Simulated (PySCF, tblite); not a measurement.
# C₃H₇FSeSi: geometry, infrared bands and NMR shifts

Aim: predict the infrared bands and NMR shifts of C₃H₇FSeSi (`C[C@@H]1C[Se][Si@H]1F`).

Computed with tblite 0.8.0 and PySCF 2.14.0, with density-fitted response routines of our own, on a single molecule in the gas phase. Atoms are numbered from 0 throughout.

### Step 1. The starting structure

13 atoms, charge 0, multiplicity 1; geometry from: force field or distance geometry start.

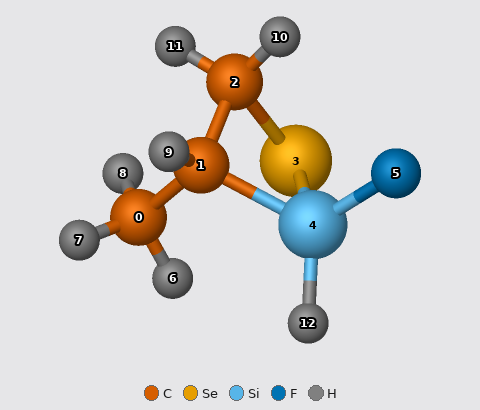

The starting geometry (carbon orange, selenium amber, silicon blue, fluorine blue, hydrogen grey), atoms numbered.

### Step 2. Geometry optimisation with GFN2-xTB

What the job is given:

```
{"job": {"kind": "relax", "xc": "GFN2-xTB", "basis": "xTB"}, "charge": 0, "multiplicity": 1}
C      1.420100    -0.289800    -0.106600
C     -0.012200    -0.025000    -0.612700
C     -0.419900     1.332700    -0.078000
Se    -0.287800     0.631300     1.720700
Si    -1.186400    -1.010000     0.446300
F     -2.818000    -0.741400     0.199700
H      1.425300    -1.021000     0.722800
H      1.987800    -0.721700    -0.929900
H      1.835100     0.645100     0.296500
H     -0.115700    -0.152700    -1.701700
H     -1.435600     1.665600    -0.380500
H      0.373700     2.058600    -0.327300
H     -0.770800    -2.371100     0.733200
```

The run is started by

```bash
> OMP_NUM_THREADS=1 python probes_run.py task.json out
```

The driver reads the jobs from task.json and runs them one after another.

The log of the run:

```text
step      E/eV     max force
  0    -534.57336    3.653
  1    -534.85644    2.527
  2    -535.13721    1.390
  3    -535.26821    1.100
  4    -535.34898    1.015
  5    -535.40249    0.824
  6    -535.45706    0.549
  7    -535.49010    0.570
  8    -535.51758    0.421
  9    -535.54328    0.460
 10    -535.57029    0.497
 11    -535.59525    0.360
 12    -535.61555    0.398
 13    -535.63503    0.374
 14    -535.65028    0.324
 15    -535.66073    0.260
 16    -535.66944    0.209
 17    -535.67871    0.231
 18    -535.68946    0.247
 19    -535.70059    0.255
 20    -535.71090    0.267
 21    -535.72256    0.320
 22    -535.73559    0.343
 23    -535.74623    0.244
 24    -535.75283    0.225
 25    -535.75854    0.208
 26    -535.76583    0.203
 27    -535.77352    0.218
 28    -535.78026    0.212
 29    -535.78407    0.283
 30    -535.78883    0.221
 31    -535.79318    0.169
 32    -535.80128    0.180
 33    -535.80591    0.177
 34    -535.81510    0.280
 35    -535.82236    0.277
 36    -535.82717    0.318
 37    -535.83752    0.239
 38    -535.84453    0.264
 39    -535.85595    0.302
 40    -535.86396    0.284
 41    -535.87694    0.306
 42    -535.88565    0.388
 43    -535.89784    0.308
 44    -535.90635    0.241
 45    -535.91285    0.262
 46    -535.92056    0.205
 47    -535.92956    0.314
 48    -535.93897    0.298
 49    -535.94601    0.271
 50    -535.95330    0.219
 51    -535.95674    0.150
 52    -535.95923    0.101
 53    -535.96064    0.127
 54    -535.96178    0.116
 55    -535.96271    0.092
 56    -535.96355    0.074
 57    -535.96426    0.066
 58    -535.96496    0.079
 59    -535.96569    0.058
 60    -535.96628    0.062
 61    -535.96665    0.039
 62    -535.96693    0.037
 63    -535.96730    0.042
 64    -535.96784    0.068
 65    -535.96859    0.091
 66    -535.96945    0.075
 67    -535.97023    0.067
 68    -535.97079    0.064
 69    -535.97117    0.061
 70    -535.97140    0.042
 71    -535.97153    0.027
 72    -535.97160    0.019
 73    -535.97164    0.014
 74    -535.97167    0.013
 75    -535.97169    0.013
 76    -535.97171    0.012
 77    -535.97173    0.013
 78    -535.97175    0.013
 79    -535.97177    0.014
 80    -535.97179    0.017
 81    -535.97182    0.018
 82    -535.97185    0.018
 83    -535.97190    0.022
 84    -535.97196    0.021
 85    -535.97203    0.024
 86    -535.97209    0.023
 87    -535.97213    0.015
 88    -535.97216    0.014
 89    -535.97219    0.013
 90    -535.97221    0.014
 91    -535.97222    0.011
 92    -535.97223    0.007
```

Relaxation path: (not every step is listed)

```
step  energy from step 0 (eV)  largest force (eV/Å)
   0                   0.0000                3.6534
   1                  -0.2831                2.5272
   2                  -0.5639                1.3901
   3                  -0.6948                1.1005
   4                  -0.7756                1.0146
   5                  -0.8291                0.8238
   6                  -0.8837                0.5489
   7                  -0.9167                0.5702
   8                  -0.9442                0.4214
  15                  -1.0874                0.2596
  22                  -1.1622                0.3434
  29                  -1.2107                0.2832
  36                  -1.2538                0.3178
  43                  -1.3245                0.3081
  50                  -1.3799                0.2189
  57                  -1.3909                0.0661
  64                  -1.3945                0.0684
  71                  -1.3982                0.0270
  78                  -1.3984                0.0131
  85                  -1.3987                0.0241
  87                  -1.3988                0.0151
  88                  -1.3988                0.0136
  89                  -1.3988                0.0127
  90                  -1.3989                0.0145
  91                  -1.3989                0.0110
  92                  -1.3989                0.0068
```

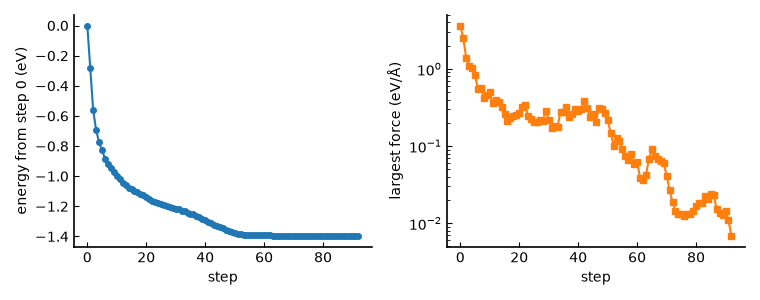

Energy and force, step by step.

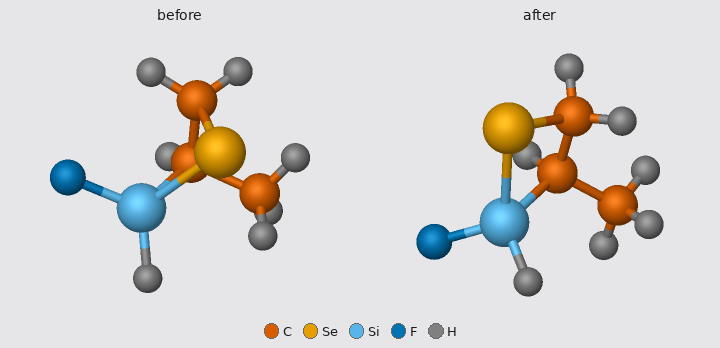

The geometry before (left) and after (right).

Distances of close pairs at the start and the end, largest changes first:

```
  bond  before (Å)  after (Å)  change (Å)
C2–Se3       1.935      1.997      +0.062
Si4–F5       1.672      1.612      -0.060
C1–Si4       1.863      1.908      +0.045
 C1–C2       1.515      1.539      +0.024
C2–H10       1.111      1.089      -0.022
 C0–C1       1.542      1.520      -0.022
 C0–H6       1.106      1.088      -0.017
C2–H11       1.104      1.090      -0.014
```

The final coordinates are the input of the step that follows.

### Step 3. Harmonic vibrations with GFN2-xTB

What the job is given:

```
{"job": {"kind": "ir", "xc": "GFN2-xTB", "basis": "xTB"}, "charge": 0, "multiplicity": 1}
C      1.428885    -0.337690    -0.512060
C     -0.036860     0.061935    -0.451550
C     -0.268350     1.391446     0.288824
Se    -1.938167     1.017931     1.319057
Si    -1.242143    -1.012998     0.563538
F     -2.294201    -1.836692    -0.338132
H      1.839941    -0.450534     0.489188
H      1.541998    -1.283565    -1.037234
H      2.011233     0.417742    -1.038294
H     -0.412122     0.155813    -1.475701
H     -0.400987     2.258603    -0.355601
H      0.524580     1.602860     1.005837
H     -0.758194    -1.984365     1.524398
```

The log of the run:

```text
mode    cm-1     km/mol
  1      65.5      0.92
  2     126.7      8.09
  3     156.9     14.35
  4     226.0      0.33
  5     243.0      1.23
  6     322.7      4.99
  7     379.2     31.30
  8     392.8      9.82
  9     534.7    264.84
 10     590.3     21.73
 11     649.3    119.63
 12     676.3     52.15
 13     814.2     23.49
 14     822.5    239.28
 15     929.2      7.58
 16     991.5      5.65
 17    1029.6      8.67
 18    1115.4      1.31
 19    1130.4      0.50
 20    1184.4     26.07
 21    1226.7      5.52
 22    1290.7      2.13
 23    1415.0      2.24
 24    1450.5      1.19
 25    1500.0      4.18
 26    1505.3      2.61
 27    2357.7    265.36
 28    2930.9     20.62
 29    2979.8     17.69
 30    2996.0     14.96
 31    3013.4     31.68
 32    3027.1     36.08
 33    3035.0     19.35
```

Which atoms move in the most intense modes:

```
cm⁻¹  km/mol                         atoms
 379    31.3  Si4 57 %, Se3 20 %, H12 11 %
 535   264.8            H12 82 %, Si4 12 %
 649   119.6             H12 73 %, C2 12 %
 676    52.1    C1 29 %, Si4 22 %, C0 11 %
 822   239.3             F5 44 %, Si4 40 %
2358   265.4                      H12 97 %
3013    31.7                       H8 86 %
3027    36.1              H6 77 %, H7 12 %
```

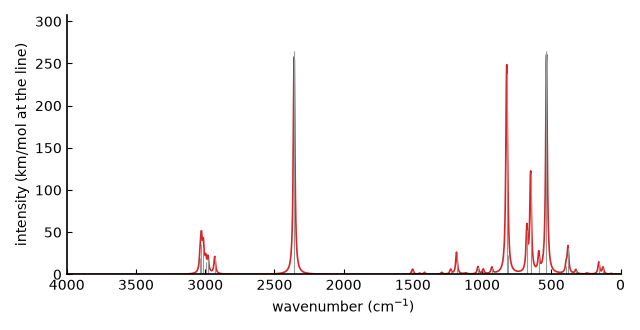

The infrared spectrum from these modes, unscaled. Lines are broadened to a width of 14 cm⁻¹ (Lorentzian).

### Step 4. Nuclear shieldings: PBE0/pcSseg-1

The job, as its differences from that of step 3:

```diff
@@ -1,2 +1,2 @@
-{"job": {"kind": "ir", "xc": "GFN2-xTB", "basis": "xTB"}, "charge": 0, "multiplicity": 1}
+{"job": {"kind": "nmr", "xc": "PBE0", "basis": "pcSseg-1"}, "charge": 0, "multiplicity": 1}
 C      1.428885    -0.337690    -0.512060
```

Method: GIAO PBE0/pcSseg-1 NMR shielding, non-relativistic, gas phase.

The log of the run:

```text
coarse grid: 51888 points
cycle   1  E = -2908.4941304839  dE = -4.410e-01  |g| = 8.592e-01  |ddm| = 3.438e+00
cycle   2  E = -2908.4389902604  dE =  5.514e-02  |g| = 9.258e-01  |ddm| = 1.121e+00
cycle   3  E = -2908.5597843457  dE = -1.208e-01  |g| = 2.158e-01  |ddm| = 8.013e-01
cycle   4  E = -2908.5663279740  dE = -6.544e-03  |g| = 3.886e-02  |ddm| = 1.671e-01
cycle   5  E = -2908.5665824095  dE = -2.544e-04  |g| = 1.294e-02  |ddm| = 4.233e-02
cycle   6  E = -2908.5666219667  dE = -3.956e-05  |g| = 1.764e-03  |ddm| = 1.285e-02
cycle   7  E = -2908.5666223472  dE = -3.806e-07  |g| = 1.281e-03  |ddm| = 3.014e-03
final grid: 107832 points
cycle   8  E = -2908.5665651092  dE =  5.471e-07  |g| = 1.996e-03  |ddm| = 3.465e-03
cycle   9  E = -2908.5665635285  dE =  1.581e-06  |g| = 3.191e-03  |ddm| = 5.048e-03
cycle  10  E = -2908.5665661344  dE = -2.606e-06  |g| = 1.254e-04  |ddm| = 3.103e-03
cycle  11  E = -2908.5665661385  dE = -4.114e-09  |g| = 9.780e-06  |ddm| = 1.388e-04
cycle  12  E = -2908.5665661385  dE = -9.095e-13  |g| = 5.189e-06  |ddm| = 1.475e-05
converged SCF energy = -2908.5665661385

GIAO shielding tensors (ppm)
atom      isotropic    diamagn.    paramagn.     s11        s22        s33       span
  0 C      167.279     245.436     -78.157    151.067    163.141    187.629     36.562
  1 C      143.790     253.447    -109.657     97.881    163.728    169.762     71.881
  2 C      155.605     248.111     -92.505    140.385    142.977    183.454     43.069
  3 Se    1671.664    3002.783   -1331.119   1120.495   1694.308   2200.189   1079.694
  4 Si     322.080     876.335    -554.255    269.171    295.670    401.398    132.228
  5 F      321.512     466.865    -145.353    282.354    320.672    361.510     79.156
  6 H       30.519      30.112       0.408     26.511     29.726     35.321      8.810
  7 H       30.573      29.258       1.315     25.664     27.906     38.149     12.485
  8 H       30.625      29.319       1.306     26.162     28.036     37.677     11.514
  9 H       28.599      31.977      -3.378     25.418     28.325     32.054      6.636
 10 H       28.693      30.201      -1.507     23.630     26.677     35.773     12.143
 11 H       29.048      31.055      -2.008     24.335     27.975     34.832     10.497
 12 H       25.701      28.184      -2.483     21.452     24.645     31.006      9.554
```

Run time: 22 s. Hardware: 1 thread of Arm Neoverse V2, shared host; peak memory 0.71 GiB.

Shifts follow as δ = σ(reference) − σ, with reference shieldings (ppm) from runs at the same level and on the same kind of geometry: 1H TMS 31.72, 13C TMS 186.9, 29Si TMS 349.2, 19F CFCl3 170.9, 77Se Me2Se 1758. The references are single molecules in the gas phase, so shifts against H2O, NH3, PH3, H3PO4 or CFCl3 are not on the usual liquid scales and can be off by tens of ppm. Atoms listed in one row are averaged.

```
     atoms                                                     environment  σ (ppm)  δ (ppm)
        C1                                             sp3 CH bonded to Si    143.8     43.1
        C2                                            sp3 CH2 bonded to Se    155.6     31.3
        C0                                                   methyl carbon    167.3     19.6
       H12  hydrogen on a silicon bonded to C, F, Se, in a 4-membered ring    25.70     6.02
        H9                              hydrogen on an sp3 CH bonded to Si    28.60     3.12
       H10                             hydrogen on an sp3 CH2 bonded to Se    28.69     3.02
       H11                             hydrogen on an sp3 CH2 bonded to Se    29.05     2.67
H6, H7, H8                                     hydrogen on a methyl carbon    30.57     1.14
       Se3                  selenium bonded to C, Si, in a 4-membered ring     1672       87
       Si4             silicon bonded to C, F, Se, H, in a 4-membered ring    322.1     27.1
        F5                                           fluorine bonded to Si    321.5   -150.6
```

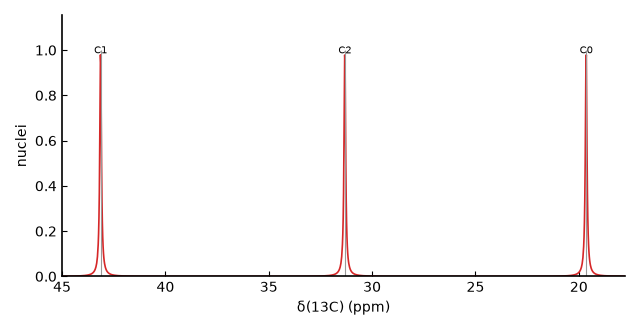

13C lines at the computed shifts, without couplings. Lines are broadened to a width of 0.09 ppm (Lorentzian).

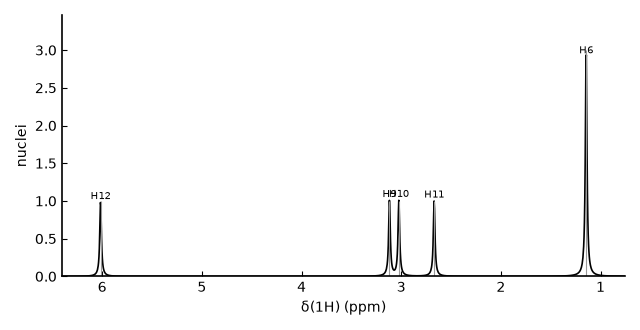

1H lines at the computed shifts, without couplings. Lines are broadened to a width of 0.02 ppm (Lorentzian).

The run also stored atomic charges by several schemes (e):

```
atoms  Mulliken    IAO  Hirshfeld  ESP fit
   C0     -0.22  -0.41      -0.12    -0.34
   C1     -0.61  -0.39      -0.11    -0.10
   C2     -0.19  -0.34      -0.08    -0.46
  Se3     -0.40  -0.15      -0.07    -0.20
  Si4      1.09   1.08       0.40     0.61
   F5     -0.41  -0.53      -0.20    -0.29
```

ESP fit charges:

C0 -0.34; C1 -0.10; C2 -0.46; Se3 -0.20; Si4 0.61; F5 -0.29; H6 0.09; H7 0.12; H8 0.11; H9 0.12; H10 0.23; H11 0.20; H12 -0.08

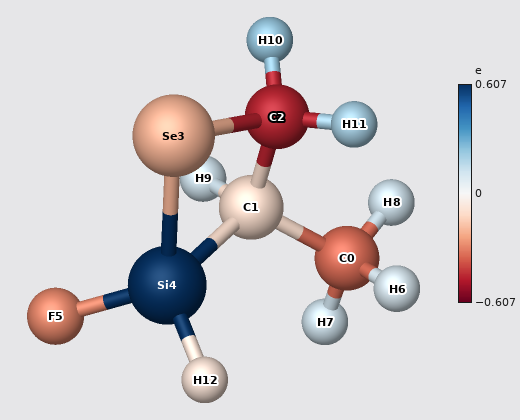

ESP fit charges, as colours on the atoms.

Mayer bond orders: C0–C1 1.03, C1–C2 0.95, C2–Se3 1.00, Se3–Si4 0.96, Si4–F5 0.96, Si4–C1 0.88.

Ring of atoms C1, C2, Se3, Si4: NICS(0) -3.9, NICS(1) -1.9, NICS(1)zz 6.0 ppm (means of both faces).

### Step 5. What came out

```
                                                              quantity                             value
                             strongest single infrared mode (GFN2-xTB)             2358 cm⁻¹, 265 km/mol
                                          zero-point energy (GFN2-xTB)                     58.8 kcal/mol
                                13C shifts against TMS (PBE0/pcSseg-1)              43.1, 31.3, 19.6 ppm
1H shifts against TMS (PBE0/pcSseg-1, means over atoms taken as alike)  6.02, 3.12, 3.02, 2.67, 1.14 ppm
                             77Se shifts against Me2Se (PBE0/pcSseg-1)                            87 ppm
                               29Si shifts against TMS (PBE0/pcSseg-1)                          27.1 ppm
                              19F shifts against CFCl3 (PBE0/pcSseg-1)                        -150.6 ppm
```

What this shows: The optimisation took 92 steps and gained 1.399 eV; among the close pairs (by a distance rule), C2–Se3 changed most, from 1.935 to 1.997 Å. All 33 modes are real, so the xTB geometry is a minimum. The strongest single mode, at 2358 cm⁻¹, moves mainly H12. Unscaled tight-binding wavenumbers are off by several per cent, some by more. Its intensities can rank the bands wrongly. At PBE0/pcSseg-1: Shielding is most anisotropic at Se3 (span 1080 ppm, paramagnetic term -1331 ppm). Spin-orbit coupling is left out, which matters for shieldings and couplings at and beside the heavy atoms.
